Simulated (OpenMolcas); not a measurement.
**Geometry relaxation, with input and output: NF₃ (part 2 of 5)**

NF₃, SMILES FN(F)F; PBE0/def2-SVP, RKS (OpenMolcas 26.06). The geometry comes from this level: PBE0-D4/def2-TZVP.

Geometry of the input (Å):
```
F  0.6140  0.0003  1.0669
N  0.3534  -0.0741  -0.2662
F  -0.6363  -1.0065  -0.3122
F  -0.3311  1.0803  -0.4884
```

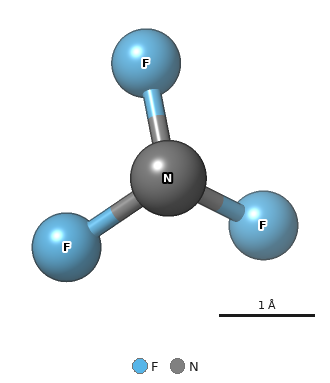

The input geometry (ball-and-stick view, seen at a tilt).

**The program's output, continued**
```
 ------------------------------------------------------------------------------------------
  F1                2.76301420088387E-04    4.76331971609956E-04    6.28806513647362E-03
  N2                8.56952182214954E-03   -1.77735241064036E-03   -6.43933439240030E-03
  F3               -5.07526918007173E-03   -3.74448762796575E-03    4.47796561536595E-04
  F4               -3.77055406224258E-03    5.04550806700266E-03   -2.96527305552630E-04
 ------------------------------------------------------------------------------------------

--- Stop Module: alaska /rc=_RC_ALL_IS_WELL_ ---
--- Module alaska spent 1 second ---

--- Start Module: slapaf ---

                                              &SLAPAF

                       available to each process: 1.9 GB of memory, 1 thread

++       Slapaf input parameters:
         ------------------------

 Maximum number of iterations:                50
 Convergence test a la Schlegel.
 Convergence criterion on gradient/para.<=: 3.0E-04
 Convergence criterion on step/parameter<=: 3.0E-04
 Convergence criterion on energy change <=: 0.0E+00
 Parameters for step-restricted optimization
 Maximum step length (initial seed):       3.00E-01

 -RFO activated with parameters:
   Maximum number of data points used in RFO:      5
 Line search is performed

 -Optimization for minimum.
  Optimization method: RS-RFO.

 -Initial Hessian guessed by Hessian Model Function (HMF).
  HMF augmented with weak interactions.

 -Hessian update method: Broyden-Fletcher-Goldfarb-Shanno
  Maximum number of points in Hessian update:  5

 -Relaxation will be done on non-redundant internal coordinates, based on
  force constant weighted redundant internal coordinates.

--

 ******************************************
 * Statistics of the internal coordinates *
 ******************************************
 Translations and Rotations:         0
 Bonds                     :         3
 Angles                    :         3
 Torsions                  :         0
 Out-of-plane angles       :         0

**********************************************************************************************************************
*                                    Energy Statistics for Geometry Optimization                                     *
**********************************************************************************************************************
                       Energy     Grad      Grad              Step                 Estimated   Geom       Hessian
Iter      Energy       Change     Norm      Max    Element    Max     Element     Final Energy Update Update   Index
  1   -353.46198397  0.00000000 0.015416  0.011004 nrc003   0.020241  nrc003     -353.46209049 RS-RFO  None      0

       +----------------------------------+----------------------------------+
       +    Cartesian Displacements       +    Gradient in internals         +
       +  Value      Threshold Converged? +  Value      Threshold Converged? +
 +-----+----------------------------------+----------------------------------+
 + RMS + 8.2977E-03  1.2000E-03     No    + 6.2935E-03  3.0000E-04     No    +
 +-----+----------------------------------+----------------------------------+
 + Max + 1.4358E-02  1.8000E-03     No    + 1.1004E-02  4.5000E-04     No    +
 +-----+----------------------------------+----------------------------------+

 Convergence not reached yet!

*****************************************************************************************************************
*****************************************************************************************************************

++ Geometry section

********************************************************************************
  Geometrical information of the new structure
********************************************************************************

 *********************************************************
 * Nuclear coordinates for the next iteration / bohr     *
 *********************************************************
  ATOM              X               Y               Z
  F1               1.163766       -0.000095        2.012980
  N2               0.656501       -0.137779       -0.494685
  F3              -1.198415       -1.902570       -0.592707
  F4              -0.621852        2.040462       -0.925587

 *********************************************************
 * Nuclear coordinates for the next iteration / angstrom *
 *********************************************************
  ATOM              X               Y               Z
  F1               0.615838       -0.000050        1.065223
  N2               0.347405       -0.072909       -0.261776
  F3              -0.634174       -1.006797       -0.313647
  F4              -0.329070        1.079766       -0.489800

                    ***************************************
                    *    InterNuclear Distances / bohr    *
                    ***************************************

               1 F1            2 N2            3 F3            4 F4
    1 F1       0.000000
    2 N2       2.562159        0.000000
    3 F3       3.998614        2.562188        0.000000
    4 F4       3.998434        2.562146        3.998842        0.000000

                    *******************************************
                    *    InterNuclear Distances / angstrom    *
                    *******************************************

               1 F1            2 N2            3 F3            4 F4
    1 F1       0.000000
    2 N2       1.355836        0.000000
    3 F3       2.115975        1.355852        0.000000
    4 F4       2.115880        1.355830        2.116096        0.000000

                    **************************************
                    *    Valence Bond Angles / degree    *
                    **************************************
                          Atom centers                 Phi
                      1 F1       2 N2       3 F3       102.58
                      1 F1       2 N2       4 F4       102.57
                      3 F3       2 N2       4 F4       102.59
--
--- Stop Module: slapaf /rc=_RC_CONTINUE_LOOP_ ---

>>> END DO

--- Start Module: seward ---
--- Stop Module: seward /rc=_RC_ALL_IS_WELL_ ---
--- Module seward spent 1 second ---

--- Start Module: scf ---
--- Stop Module: scf /rc=_RC_ALL_IS_WELL_ ---
--- Module scf spent 2 seconds ---

--- Start Module: slapaf ---
--- Stop Module: slapaf /rc=_RC_INVOKED_OTHER_MODULE_ ---

--- Start Module: alaska ---
 Rotational correction to the DFT gradient is turned off due to close-to-degeneracy problems!
--- Stop Module: alaska /rc=_RC_ALL_IS_WELL_ ---
--- Module alaska spent 1 second ---

--- Start Module: slapaf ---

**********************************************************************************************************************
*                                    Energy Statistics for Geometry Optimization                                     *
**********************************************************************************************************************
                       Energy     Grad      Grad              Step                 Estimated   Geom       Hessian
Iter      Energy       Change     Norm      Max    Element    Max     Element     Final Energy Update Update   Index
  1   -353.46198397  0.00000000 0.015416  0.011004 nrc003   0.020241  nrc003     -353.46209049 RS-RFO  None      0
  2   -353.46210832 -0.00012436 0.006391 -0.006139 nrc004  -0.009756  nrc004     -353.46215293 RS-RFO  BFGS      0

       +----------------------------------+----------------------------------+
       +    Cartesian Displacements       +    Gradient in internals         +
       +  Value      Threshold Converged? +  Value      Threshold Converged? +
 +-----+----------------------------------+----------------------------------+
 + RMS + 7.3438E-03  1.2000E-03     No    + 2.6090E-03  3.0000E-04     No    +
 +-----+----------------------------------+----------------------------------+
 + Max + 8.6375E-03  1.8000E-03     No    + 6.1387E-03  4.5000E-04     No    +
 +-----+----------------------------------+----------------------------------+

 Convergence not reached yet!

*****************************************************************************************************************
*****************************************************************************************************************

++ Geometry section

********************************************************************************
  Geometrical information of the new structure
********************************************************************************

 *********************************************************
 * Nuclear coordinates for the next iteration / bohr     *
 *********************************************************
  ATOM              X               Y               Z
  F1               1.158752       -0.000160        2.006216
  N2               0.656412       -0.137644       -0.494548
  F3              -1.194722       -1.895298       -0.589862
  F4              -0.620442        2.033121       -0.921805

 *********************************************************
 * Nuclear coordinates for the next iteration / angstrom *
 *********************************************************
  ATOM              X               Y               Z
  F1               0.613185       -0.000085        1.061644
  N2               0.347358       -0.072838       -0.261704
  F3              -0.632220       -1.002949       -0.312142
  F4              -0.328324        1.075881       -0.487798

--
--- Stop Module: slapaf /rc=_RC_CONTINUE_LOOP_ ---

>>> END DO

--- Start Module: seward ---
--- Stop Module: seward /rc=_RC_ALL_IS_WELL_ ---
--- Module seward spent 1 second ---

--- Start Module: scf ---
--- Stop Module: scf /rc=_RC_ALL_IS_WELL_ ---
--- Module scf spent 2 seconds ---

--- Start Module: slapaf ---
--- Stop Module: slapaf /rc=_RC_INVOKED_OTHER_MODULE_ ---

--- Start Module: alaska ---
 Rotational correction to the DFT gradient is turned off due to close-to-degeneracy problems!
--- Stop Module: alaska /rc=_RC_ALL_IS_WELL_ ---
--- Module alaska spent 1 second ---

--- Start Module: slapaf ---

**********************************************************************************************************************
*                                    Energy Statistics for Geometry Optimization                                     *
**********************************************************************************************************************
                       Energy     Grad      Grad              Step                 Estimated   Geom       Hessian
Iter      Energy       Change     Norm      Max    Element    Max     Element     Final Energy Update Update   Index
  1   -353.46198397  0.00000000 0.015416  0.011004 nrc003   0.020241  nrc003     -353.46209049 RS-RFO  None      0
  2   -353.46210832 -0.00012436 0.006391 -0.006139 nrc004  -0.009756  nrc004     -353.46215293 RS-RFO  BFGS      0
  3   -353.46215412 -0.00004579 0.000537 -0.000373 nrc003  -0.000842  nrc003     -353.46215430 RS-RFO  BFGS      0

       +----------------------------------+----------------------------------+
       +    Cartesian Displacements       +    Gradient in internals         +
       +  Value      Threshold Converged? +  Value      Threshold Converged? +
 +-----+----------------------------------+----------------------------------+
 + RMS + 3.7483E-04  1.2000E-03     Yes   + 2.1925E-04  3.0000E-04     Yes   +
 +-----+----------------------------------+----------------------------------+
 + Max + 4.3745E-04  1.8000E-03     Yes   + 3.7274E-04  4.5000E-04     Yes   +
 +-----+----------------------------------+----------------------------------+

 Geometry is converged in   3 iterations to a Minimum Structure

*****************************************************************************************************************
*****************************************************************************************************************

++ Geometry section

********************************************************************************
  Geometrical information of the final structure
********************************************************************************

  NOTE: on convergence the final predicted structure will be printed here.
  This is not identical to the structure printed in the head of the output.

 *********************************************************
 * Nuclear coordinates of the final structure / bohr     *
 *********************************************************
  ATOM              X               Y               Z
  F1               1.158773        0.000088        2.006436
  N2               0.656690       -0.137836       -0.494826
  F3              -1.194981       -1.895605       -0.589961
  F4              -0.620482        2.033372       -0.921649
```

Run time: the OpenMolcas run behind this (4 atoms in its input) took 70 s of wall time on one thread of Intel Xeon Platinum 8259CL (Skylake/Cascade Lake). Launch command: `pymolcas test.input > test.log`. The host was shared with other jobs, which can slow a run.
